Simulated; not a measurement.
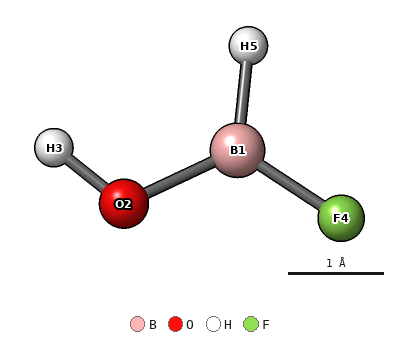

*The input geometry (ball-and-stick view, seen at a tilt; atoms are numbered from 1 in the order of the input).*

Bond lengths as drawn: B–F 1.33 Å, B–H 1.20 Å, B–O 1.35 Å and H–O 0.97 Å.

BH2OF: molecular dynamics (part 1 of 5)

The run: molecular dynamics of BH2OF. Method and program: RKS B3LYP-D4/6-31G*.

It belongs to a series of runs on one base structure; here: dynamics from the start. Figures and captions count atoms from 1; the log counts them from 0 in places.

## Output
```
Engine: dft, aarch64-unknown-linux-gnu
Functional definition: B3LYP
  parameter a0 = 0.2
  parameter ax = 0.72
  parameter ac = 0.81
  exchange = (1 - a0 - ax)*slater_x + ax*b88_x + a0*exact_x
  correlation = (1 - ac)*vwn_rpa_c + ac*lyp_c
503 factors; integrals over basis functions are off by at most 3.6e-4 eV
mean field evaluation 1: about -5471.7011 eV, gradient 4.9e1 eV
mean field evaluation 2: about -5465.6195 eV, gradient 7.7e1 eV
mean field evaluation 4: about -5475.4646 eV, gradient 3.2e0 eV
mean field evaluation 8: about -5475.4783 eV, gradient 7.8e-3 eV
mean field -5475.47832149 eV, -201.2201169023 hartree, gradient 2.4e-5 eV, S^2 0.000000; 0 other end points of the search recorded, 0 dependent functions left out
the calculation of the forces begins
reference -5475.47846692 eV, -201.2201222466 hartree; 12, 12 occupied and 37, 37 virtual orbitals, 503 factors
md step     0: t =     0.00 fs  T =  3000.0 K  F+E_penalty+E_count = -5475.54463325 eV  E_kin = 1.163340 eV  conserved = -5474.38129326 eV  (21 SCF iters)
these checks for a lower state are left out or cut short: starts, cluster_reference, orbital_swaps, neighbouring_geometries, increment
503 factors; integrals over basis functions are off by at most 3.8e-4 eV
mean field evaluation 16: about -5475.4080 eV, gradient 6.2e-2 eV
mean field -5475.40803680 eV, -201.2175339876 hartree, gradient 8.7e-5 eV, S^2 0.000000; 0 other end points of the search recorded, 0 dependent functions left out
the calculation of the forces begins
reference -5475.40818239 eV, -201.2175393379 hartree; 12, 12 occupied and 37, 37 virtual orbitals, 503 factors
md step     1: t =     1.00 fs  T =  2820.8 K  F+E_penalty+E_count = -5475.47475632 eV  E_kin = 1.093846 eV  conserved = -5474.38091008 eV  (22 SCF iters, 5 dispersion substeps)
[... from here on the SCF iterations and repeated set-up lines of each step are left out, up to the last step ...]
md step     2: t =     2.00 fs  T =  2344.7 K  F+E_penalty+E_count = -5475.28572690 eV  E_kin = 0.909228 eV  conserved = -5474.37650120 eV  (22 SCF iters, 5 dispersion substeps)
md step     3: t =     3.00 fs  T =  1758.4 K  F+E_penalty+E_count = -5475.05214291 eV  E_kin = 0.681867 eV  conserved = -5474.37028327 eV  (22 SCF iters, 5 dispersion substeps)
md step     4: t =     4.00 fs  T =  1306.2 K  F+E_penalty+E_count = -5474.87247563 eV  E_kin = 0.506531 eV  conserved = -5474.36596060 eV  (22 SCF iters, 5 dispersion substeps)
md step     5: t =     5.00 fs  T =  1148.1 K  F+E_penalty+E_count = -5474.81180141 eV  E_kin = 0.445210 eV  conserved = -5474.36662086 eV  (23 SCF iters, 5 dispersion substeps)
md step     6: t =     6.00 fs  T =  1257.3 K  F+E_penalty+E_count = -5474.85894091 eV  E_kin = 0.487563 eV  conserved = -5474.37142702 eV  (23 SCF iters, 5 dispersion substeps)
md step     7: t =     7.00 fs  T =  1461.0 K  F+E_penalty+E_count = -5474.94218068 eV  E_kin = 0.566550 eV  conserved = -5474.37570785 eV  (23 SCF iters, 5 dispersion substeps)
md step     8: t =     8.00 fs  T =  1607.0 K  F+E_penalty+E_count = -5474.99854363 eV  E_kin = 0.623145 eV  conserved = -5474.37551575 eV  (23 SCF iters, 5 dispersion substeps)
md step     9: t =     9.00 fs  T =  1688.2 K  F+E_penalty+E_count = -5475.02770287 eV  E_kin = 0.654664 eV  conserved = -5474.37320453 eV  (23 SCF iters, 5 dispersion substeps)
md step    10: t =    10.00 fs  T =  1753.7 K  F+E_penalty+E_count = -5475.05488143 eV  E_kin = 0.680062 eV  conserved = -5474.37504255 eV  (21 SCF iters, 5 dispersion substeps)
md step    11: t =    11.00 fs  T =  1736.0 K  F+E_penalty+E_count = -5475.05121593 eV  E_kin = 0.673176 eV  conserved = -5474.37832785 eV  (23 SCF iters, 5 dispersion substeps)
md step    12: t =    12.00 fs  T =  1521.9 K  F+E_penalty+E_count = -5474.96741184 eV  E_kin = 0.590148 eV  conserved = -5474.37761762 eV  (23 SCF iters, 5 dispersion substeps)
md step    13: t =    13.00 fs  T =  1119.6 K  F+E_penalty+E_count = -5474.80787595 eV  E_kin = 0.434173 eV  conserved = -5474.37411592 eV  (23 SCF iters, 5 dispersion substeps)
md step    14: t =    14.00 fs  T =   650.6 K  F+E_penalty+E_count = -5474.62201951 eV  E_kin = 0.252272 eV  conserved = -5474.37020497 eV  (23 SCF iters, 5 dispersion substeps)
md step    15: t =    15.00 fs  T =   268.1 K  F+E_penalty+E_count = -5474.47024177 eV  E_kin = 0.103967 eV  conserved = -5474.36675721 eV  (23 SCF iters, 5 dispersion substeps)
md step    16: t =    16.00 fs  T =   104.6 K  F+E_penalty+E_count = -5474.40559456 eV  E_kin = 0.040557 eV  conserved = -5474.36553189 eV  (24 SCF iters, 5 dispersion substeps)
md step    17: t =    17.00 fs  T =   202.2 K  F+E_penalty+E_count = -5474.44588196 eV  E_kin = 0.078391 eV  conserved = -5474.36799742 eV  (25 SCF iters, 5 dispersion substeps)
md step    18: t =    18.00 fs  T =   470.3 K  F+E_penalty+E_count = -5474.55422000 eV  E_kin = 0.182370 eV  conserved = -5474.37238403 eV  (23 SCF iters, 5 dispersion substeps)
md step    19: t =    19.00 fs  T =   751.5 K  F+E_penalty+E_count = -5474.66610121 eV  E_kin = 0.291415 eV  conserved = -5474.37527381 eV  (23 SCF iters, 5 dispersion substeps)
md step    20: t =    20.00 fs  T =   957.9 K  F+E_penalty+E_count = -5474.74394683 eV  E_kin = 0.371447 eV  conserved = -5474.37316897 eV  (23 SCF iters, 5 dispersion substeps)
md step    21: t =    21.00 fs  T =  1177.2 K  F+E_penalty+E_count = -5474.82398729 eV  E_kin = 0.456488 eV  conserved = -5474.36827610 eV  (24 SCF iters, 5 dispersion substeps)
md step    22: t =    22.00 fs  T =  1553.6 K  F+E_penalty+E_count = -5474.97223649 eV  E_kin = 0.602446 eV  conserved = -5474.37071244 eV  (23 SCF iters, 5 dispersion substeps)
md step    23: t =    23.00 fs  T =  1999.7 K  F+E_penalty+E_count = -5475.15287381 eV  E_kin = 0.775456 eV  conserved = -5474.37853556 eV  (23 SCF iters, 5 dispersion substeps)
md step    24: t =    24.00 fs  T =  2257.4 K  F+E_penalty+E_count = -5475.25508512 eV  E_kin = 0.875388 eV  conserved = -5474.38105613 eV  (22 SCF iters, 5 dispersion substeps)
md step    25: t =    25.00 fs  T =  2213.5 K  F+E_penalty+E_count = -5475.23536241 eV  E_kin = 0.858370 eV  conserved = -5474.37860888 eV  (24 SCF iters, 5 dispersion substeps)
md step    26: t =    26.00 fs  T =  1947.2 K  F+E_penalty+E_count = -5475.12811002 eV  E_kin = 0.755090 eV  conserved = -5474.37488168 eV  (23 SCF iters, 5 dispersion substeps)
md step    27: t =    27.00 fs  T =  1619.1 K  F+E_penalty+E_count = -5474.99606475 eV  E_kin = 0.627865 eV  conserved = -5474.37027650 eV  (23 SCF iters, 5 dispersion substeps)
md step    28: t =    28.00 fs  T =  1421.2 K  F+E_penalty+E_count = -5474.91516047 eV  E_kin = 0.551131 eV  conserved = -5474.36629629 eV  (23 SCF iters, 5 dispersion substeps)
md step    29: t =    29.00 fs  T =  1504.4 K  F+E_penalty+E_count = -5474.94740699 eV  E_kin = 0.583390 eV  conserved = -5474.36647258 eV  (23 SCF iters, 5 dispersion substeps)
md step    30: t =    30.00 fs  T =  1855.6 K  F+E_penalty+E_count = -5475.08926142 eV  E_kin = 0.719565 eV  conserved = -5474.37237703 eV  (23 SCF iters, 5 dispersion substeps)
md step    31: t =    31.00 fs  T =  2259.2 K  F+E_penalty+E_count = -5475.25272358 eV  E_kin = 0.876054 eV  conserved = -5474.37963128 eV  (23 SCF iters, 5 dispersion substeps)
md step    32: t =    32.00 fs  T =  2472.4 K  F+E_penalty+E_count = -5475.33493818 eV  E_kin = 0.958749 eV  conserved = -5474.37948002 eV  (22 SCF iters, 5 dispersion substeps)
md step    33: t =    33.00 fs  T =  2498.9 K  F+E_penalty+E_count = -5475.33814756 eV  E_kin = 0.969020 eV  conserved = -5474.37276851 eV  (22 SCF iters, 5 dispersion substeps)
md step    34: t =    34.00 fs  T =  2515.8 K  F+E_penalty+E_count = -5475.34568507 eV  E_kin = 0.975584 eV  conserved = -5474.37409856 eV  (23 SCF iters, 5 dispersion substeps)
md step    35: t =    35.00 fs  T =  2483.4 K  F+E_penalty+E_count = -5475.33926663 eV  E_kin = 0.963013 eV  conserved = -5474.38060952 eV  (23 SCF iters, 5 dispersion substeps)
md step    36: t =    36.00 fs  T =  2208.4 K  F+E_penalty+E_count = -5475.23119790 eV  E_kin = 0.856358 eV  conserved = -5474.37953664 eV  (24 SCF iters, 5 dispersion substeps)
md step    37: t =    37.00 fs  T =  1706.7 K  F+E_penalty+E_count = -5475.03001977 eV  E_kin = 0.661808 eV  conserved = -5474.37319781 eV  (23 SCF iters, 5 dispersion substeps)
md step    38: t =    38.00 fs  T =  1190.2 K  F+E_penalty+E_count = -5474.82440581 eV  E_kin = 0.461532 eV  conserved = -5474.36807952 eV  (22 SCF iters, 5 dispersion substeps)
md step    39: t =    39.00 fs  T =   850.4 K  F+E_penalty+E_count = -5474.69076695 eV  E_kin = 0.329769 eV  conserved = -5474.36636265 eV  (23 SCF iters, 5 dispersion substeps)
md step    40: t =    40.00 fs  T =   758.5 K  F+E_penalty+E_count = -5474.65579353 eV  E_kin = 0.294113 eV  conserved = -5474.36717634 eV  (24 SCF iters, 5 dispersion substeps)
md step    41: t =    41.00 fs  T =   884.2 K  F+E_penalty+E_count = -5474.70662593 eV  E_kin = 0.342882 eV  conserved = -5474.36937899 eV  (23 SCF iters, 5 dispersion substeps)
md step    42: t =    42.00 fs  T =  1133.0 K  F+E_penalty+E_count = -5474.80683227 eV  E_kin = 0.439347 eV  conserved = -5474.37329679 eV  (23 SCF iters, 5 dispersion substeps)
md step    43: t =    43.00 fs  T =  1349.4 K  F+E_penalty+E_count = -5474.89524440 eV  E_kin = 0.523253 eV  conserved = -5474.37802834 eV  (23 SCF iters, 5 dispersion substeps)
md step    44: t =    44.00 fs  T =  1373.1 K  F+E_penalty+E_count = -5474.90462505 eV  E_kin = 0.532463 eV  conserved = -5474.37845142 eV  (23 SCF iters, 5 dispersion substeps)
md step    45: t =    45.00 fs  T =  1206.7 K  F+E_penalty+E_count = -5474.83354237 eV  E_kin = 0.467933 eV  conserved = -5474.37214416 eV  (23 SCF iters, 5 dispersion substeps)
md step    46: t =    46.00 fs  T =  1052.0 K  F+E_penalty+E_count = -5474.76956038 eV  E_kin = 0.407934 eV  conserved = -5474.36838267 eV  (24 SCF iters, 5 dispersion substeps)
md step    47: t =    47.00 fs  T =  1025.8 K  F+E_penalty+E_count = -5474.76371560 eV  E_kin = 0.397775 eV  conserved = -5474.37290650 eV  (23 SCF iters, 5 dispersion substeps)
md step    48: t =    48.00 fs  T =  1000.5 K  F+E_penalty+E_count = -5474.75724319 eV  E_kin = 0.387959 eV  conserved = -5474.37646010 eV  (23 SCF iters, 5 dispersion substeps)
md step    49: t =    49.00 fs  T =   850.0 K  F+E_penalty+E_count = -5474.69668477 eV  E_kin = 0.329625 eV  conserved = -5474.37443239 eV  (23 SCF iters, 5 dispersion substeps)
md step    50: t =    50.00 fs  T =   628.7 K  F+E_penalty+E_count = -5474.60644892 eV  E_kin = 0.243785 eV  conserved = -5474.37019842 eV  (23 SCF iters, 5 dispersion substeps)
md step    51: t =    51.00 fs  T =   484.4 K  F+E_penalty+E_count = -5474.54763068 eV  E_kin = 0.187837 eV  conserved = -5474.36745406 eV  (23 SCF iters, 5 dispersion substeps)
md step    52: t =    52.00 fs  T =   523.5 K  F+E_penalty+E_count = -5474.56242652 eV  E_kin = 0.203002 eV  conserved = -5474.36720292 eV  (22 SCF iters, 5 dispersion substeps)
md step    53: t =    53.00 fs  T =   763.4 K  F+E_penalty+E_count = -5474.65668694 eV  E_kin = 0.296020 eV  conserved = -5474.36860047 eV  (23 SCF iters, 5 dispersion substeps)
md step    54: t =    54.00 fs  T =  1150.7 K  F+E_penalty+E_count = -5474.80955563 eV  E_kin = 0.446221 eV  conserved = -5474.37150495 eV  (23 SCF iters, 5 dispersion substeps)
md step    55: t =    55.00 fs  T =  1572.3 K  F+E_penalty+E_count = -5474.97682586 eV  E_kin = 0.609696 eV  conserved = -5474.37564490 eV  (24 SCF iters, 5 dispersion substeps)
md step    56: t =    56.00 fs  T =  1881.0 K  F+E_penalty+E_count = -5475.09844366 eV  E_kin = 0.729408 eV  conserved = -5474.37799418 eV  (22 SCF iters, 5 dispersion substeps)
md step    57: t =    57.00 fs  T =  2004.0 K  F+E_penalty+E_count = -5475.14290675 eV  E_kin = 0.777113 eV  conserved = -5474.37525854 eV  (24 SCF iters, 5 dispersion substeps)
md step    58: t =    58.00 fs  T =  2025.1 K  F+E_penalty+E_count = -5475.14709574 eV  E_kin = 0.785303 eV  conserved = -5474.37178874 eV  (22 SCF iters, 5 dispersion substeps)
md step    59: t =    59.00 fs  T =  2046.4 K  F+E_penalty+E_count = -5475.15658114 eV  E_kin = 0.793561 eV  conserved = -5474.37355871 eV  (23 SCF iters, 5 dispersion substeps)
md step    60: t =    60.00 fs  T =  2026.5 K  F+E_penalty+E_count = -5475.15075831 eV  E_kin = 0.785843 eV  conserved = -5474.37600260 eV  (23 SCF iters, 5 dispersion substeps)
md step    61: t =    61.00 fs  T =  1894.8 K  F+E_penalty+E_count = -5475.09741625 eV  E_kin = 0.734772 eV  conserved = -5474.37426616 eV  (23 SCF iters, 5 dispersion substeps)
md step    62: t =    62.00 fs  T =  1710.9 K  F+E_penalty+E_count = -5475.02139773 eV  E_kin = 0.663436 eV  conserved = -5474.37008044 eV  (24 SCF iters, 5 dispersion substeps)
md step    63: t =    63.00 fs  T =  1626.1 K  F+E_penalty+E_count = -5474.98521482 eV  E_kin = 0.630564 eV  conserved = -5474.36723620 eV  (23 SCF iters, 5 dispersion substeps)
md step    64: t =    64.00 fs  T =  1748.7 K  F+E_penalty+E_count = -5475.03283639 eV  E_kin = 0.678107 eV  conserved = -5474.36779366 eV  (23 SCF iters, 5 dispersion substeps)
md step    65: t =    65.00 fs  T =  2059.1 K  F+E_penalty+E_count = -5475.15625638 eV  E_kin = 0.798479 eV  conserved = -5474.37138943 eV  (23 SCF iters, 5 dispersion substeps)
md step    66: t =    66.00 fs  T =  2419.0 K  F+E_penalty+E_count = -5475.29977510 eV  E_kin = 0.938039 eV  conserved = -5474.37599816 eV  (24 SCF iters, 5 dispersion substeps)
md step    67: t =    67.00 fs  T =  2648.5 K  F+E_penalty+E_count = -5475.39125878 eV  E_kin = 1.027023 eV  conserved = -5474.37923884 eV  (23 SCF iters, 5 dispersion substeps)
md step    68: t =    68.00 fs  T =  2621.2 K  F+E_penalty+E_count = -5475.37995138 eV  E_kin = 1.016456 eV  conserved = -5474.37927256 eV  (23 SCF iters, 5 dispersion substeps)
md step    69: t =    69.00 fs  T =  2337.0 K  F+E_penalty+E_count = -5475.26529966 eV  E_kin = 0.906242 eV  conserved = -5474.37556588 eV  (23 SCF iters, 5 dispersion substeps)
md step    70: t =    70.00 fs  T =  1923.8 K  F+E_penalty+E_count = -5475.10044708 eV  E_kin = 0.746014 eV  conserved = -5474.37157395 eV  (23 SCF iters, 5 dispersion substeps)
md step    71: t =    71.00 fs  T =  1518.5 K  F+E_penalty+E_count = -5474.94231515 eV  E_kin = 0.588843 eV  conserved = -5474.37113083 eV  (23 SCF iters, 5 dispersion substeps)
md step    72: t =    72.00 fs  T =  1156.7 K  F+E_penalty+E_count = -5474.80208143 eV  E_kin = 0.448548 eV  conserved = -5474.37159960 eV  (23 SCF iters, 5 dispersion substeps)
md step    73: t =    73.00 fs  T =   835.7 K  F+E_penalty+E_count = -5474.67590683 eV  E_kin = 0.324055 eV  conserved = -5474.37022684 eV  (23 SCF iters, 5 dispersion substeps)
md step    74: t =    74.00 fs  T =   601.3 K  F+E_penalty+E_count = -5474.58279901 eV  E_kin = 0.233172 eV  conserved = -5474.36822984 eV  (23 SCF iters, 5 dispersion substeps)
md step    75: t =    75.00 fs  T =   523.6 K  F+E_penalty+E_count = -5474.55147810 eV  E_kin = 0.203039 eV  conserved = -5474.36722374 eV  (23 SCF iters, 5 dispersion substeps)
md step    76: t =    76.00 fs  T =   638.7 K  F+E_penalty+E_count = -5474.59651648 eV  E_kin = 0.247659 eV  conserved = -5474.36783532 eV  (23 SCF iters, 5 dispersion substeps)
md step    77: t =    77.00 fs  T =   917.6 K  F+E_penalty+E_count = -5474.70700714 eV  E_kin = 0.355846 eV  conserved = -5474.37040258 eV  (23 SCF iters, 5 dispersion substeps)
md step    78: t =    78.00 fs  T =  1257.7 K  F+E_penalty+E_count = -5474.84237124 eV  E_kin = 0.487694 eV  conserved = -5474.37429335 eV  (22 SCF iters, 5 dispersion substeps)
md step    79: t =    79.00 fs  T =  1513.6 K  F+E_penalty+E_count = -5474.94408728 eV  E_kin = 0.586939 eV  conserved = -5474.37724945 eV  (22 SCF iters, 5 dispersion substeps)
md step    80: t =    80.00 fs  T =  1582.1 K  F+E_penalty+E_count = -5474.96982249 eV  E_kin = 0.613491 eV  conserved = -5474.37698186 eV  (24 SCF iters, 5 dispersion substeps)
md step    81: t =    81.00 fs  T =  1478.1 K  F+E_penalty+E_count = -5474.92573113 eV  E_kin = 0.573165 eV  conserved = -5474.37376521 eV  (23 SCF iters, 5 dispersion substeps)
md step    82: t =    82.00 fs  T =  1312.9 K  F+E_penalty+E_count = -5474.85881464 eV  E_kin = 0.509124 eV  conserved = -5474.37139748 eV  (23 SCF iters, 5 dispersion substeps)
md step    83: t =    83.00 fs  T =  1170.6 K  F+E_penalty+E_count = -5474.80354378 eV  E_kin = 0.453938 eV  conserved = -5474.37177072 eV  (23 SCF iters, 5 dispersion substeps)
md step    84: t =    84.00 fs  T =  1053.4 K  F+E_penalty+E_count = -5474.75745877 eV  E_kin = 0.408468 eV  conserved = -5474.37157177 eV  (22 SCF iters, 5 dispersion substeps)
md step    85: t =    85.00 fs  T =   973.3 K  F+E_penalty+E_count = -5474.72388375 eV  E_kin = 0.377433 eV  conserved = -5474.36941753 eV  (23 SCF iters, 5 dispersion substeps)
md step    86: t =    86.00 fs  T =   997.1 K  F+E_penalty+E_count = -5474.73156259 eV  E_kin = 0.386674 eV  conserved = -5474.36823579 eV  (23 SCF iters, 5 dispersion substeps)
md step    87: t =    87.00 fs  T =  1164.4 K  F+E_penalty+E_count = -5474.79711354 eV  E_kin = 0.451547 eV  conserved = -5474.36933813 eV  (23 SCF iters, 5 dispersion substeps)
md step    88: t =    88.00 fs  T =  1439.9 K  F+E_penalty+E_count = -5474.90524839 eV  E_kin = 0.558366 eV  conserved = -5474.37117245 eV  (23 SCF iters, 5 dispersion substeps)
md step    89: t =    89.00 fs  T =  1752.9 K  F+E_penalty+E_count = -5475.02772553 eV  E_kin = 0.679758 eV  conserved = -5474.37290112 eV  (23 SCF iters, 5 dispersion substeps)
md step    90: t =    90.00 fs  T =  2029.7 K  F+E_penalty+E_count = -5475.13602097 eV  E_kin = 0.787062 eV  conserved = -5474.37466306 eV  (23 SCF iters, 5 dispersion substeps)
md step    91: t =    91.00 fs  T =  2196.4 K  F+E_penalty+E_count = -5475.20104933 eV  E_kin = 0.851733 eV  conserved = -5474.37588692 eV  (23 SCF iters, 5 dispersion substeps)
md step    92: t =    92.00 fs  T =  2205.5 K  F+E_penalty+E_count = -5475.20288509 eV  E_kin = 0.855260 eV  conserved = -5474.37510431 eV  (23 SCF iters, 5 dispersion substeps)
md step    93: t =    93.00 fs  T =  2083.3 K  F+E_penalty+E_count = -5475.15179104 eV  E_kin = 0.807873 eV  conserved = -5474.37228909 eV  (23 SCF iters, 5 dispersion substeps)
md step    94: t =    94.00 fs  T =  1923.5 K  F+E_penalty+E_count = -5475.08703471 eV  E_kin = 0.745881 eV  conserved = -5474.37036291 eV  (23 SCF iters, 5 dispersion substeps)
md step    95: t =    95.00 fs  T =  1796.6 K  F+E_penalty+E_count = -5475.03755262 eV  E_kin = 0.696675 eV  conserved = -5474.37087239 eV  (23 SCF iters, 5 dispersion substeps)
md step    96: t =    96.00 fs  T =  1703.4 K  F+E_penalty+E_count = -5475.00135354 eV  E_kin = 0.660533 eV  conserved = -5474.37156149 eV  (22 SCF iters, 5 dispersion substeps)
md step    97: t =    97.00 fs  T =  1634.3 K  F+E_penalty+E_count = -5474.97331872 eV  E_kin = 0.633733 eV  conserved = -5474.37104424 eV  (23 SCF iters, 5 dispersion substeps)
md step    98: t =    98.00 fs  T =  1612.5 K  F+E_penalty+E_count = -5474.96356328 eV  E_kin = 0.625311 eV  conserved = -5474.37041666 eV  (22 SCF iters, 5 dispersion substeps)
md step    99: t =    99.00 fs  T =  1661.8 K  F+E_penalty+E_count = -5474.98229454 eV  E_kin = 0.644415 eV  conserved = -5474.37076228 eV  (22 SCF iters, 5 dispersion substeps)
md step   100: t =   100.00 fs  T =  1766.8 K  F+E_penalty+E_count = -5475.02340723 eV  E_kin = 0.685130 eV  conserved = -5474.37192053 eV  (22 SCF iters, 5 dispersion substeps)
md step   101: t =   101.00 fs  T =  1877.5 K  F+E_penalty+E_count = -5475.06659103 eV  E_kin = 0.728053 eV  conserved = -5474.37299614 eV  (23 SCF iters, 5 dispersion substeps)
md step   102: t =   102.00 fs  T =  1942.9 K  F+E_penalty+E_count = -5475.09153591 eV  E_kin = 0.753437 eV  conserved = -5474.37341917 eV  (23 SCF iters, 5 dispersion substeps)
```

Time and hardware: the B3LYP-D4/6-31G* dynamics run behind this (5 atoms in its input) took 2.4 min of wall time on one thread of Arm Neoverse V1, with a peak memory of 0.087 GiB. Command: `dft run input.yaml --threads 1 --pin off --max-ram 2048MiB --backend cpu --events-out ev --progress --plain --runs-dir out`. The host was shared, so the time is rough. The program was a development build.
